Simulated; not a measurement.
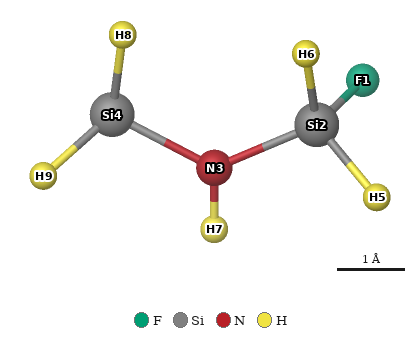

The input geometry (ball-and-stick view, seen at a tilt; atoms are numbered from 1 in the order of the input). Bond lengths as drawn: F–Si 1.60 Å, H–N 1.01 Å, H–Si 1.48 to 1.49 Å and N–Si 1.71 to 1.74 Å.

Single-point calculation, with input and output: Si2NH5F

- system: Si2NH5F, multiplicity 3
- method: UKS BLYP-d3bjatm/pcseg-2

The geometry comes from this level: PBE0-D4/def2-TZVP.

Input:
```yaml
crystal:
  periodic: [false, false, false]
  atoms:
    - {symbol: F, position_ang: [-1.778175, 1.208947, -1.181829]}
    - {symbol: Si, position_ang: [-0.287961, 1.123636, -0.604871]}
    - {symbol: N, position_ang: [0.241520, -0.491370, -0.402955]}
    - {symbol: Si, position_ang: [0.023590, -1.533607, 0.967896]}
    - {symbol: H, position_ang: [0.576316, 1.799105, -1.598775]}
    - {symbol: H, position_ang: [-0.302819, 1.779799, 0.718849]}
    - {symbol: H, position_ang: [0.600375, -0.942220, -1.234483]}
    - {symbol: H, position_ang: [-0.246273, -0.649994, 2.136234]}
    - {symbol: H, position_ang: [1.261827, -2.340697, 1.182736]}
basis:
  gaussian: {orbitals: pcseg-2, final_grid: {core_spheres: 8, valence_spheres: 7, degree: 23}}
magnetization: {spin_polarized: true, initial_magnetization: 2}
hamiltonian: {xc: {name: BLYP}, dispersion: d3bjatm}
accuracy: high
output: {forces: true}
```

Launch command:
```bash
dft run in.yaml --threads 4 --pin off --events-out ev --progress --plain --max-ram 10444MiB
```

Log:
```
Error: a molecule whose nuclei and cores have a total charge of 49 cannot have a net charge of 0 together with 2 unpaired electrons
```

What the run reported:

| quantity | value |
| --- | --- |
| outcome | refused by the program |
| hardware | 4 threads of Arm Neoverse V1, 23 GiB of memory available, shared host |

The input was spoiled on purpose: the charge and multiplicity don't fit the number of electrons. The program refused the input: “a molecule whose nuclei and cores have a total charge of 49 cannot have a net charge of 0 together with 2 unpaired electrons”

The run behind this (9 atoms in its input) lasted 0.05 s of wall time on 4 threads of Arm Neoverse V1. The machine was shared, so the time is rough. The program was a development build.
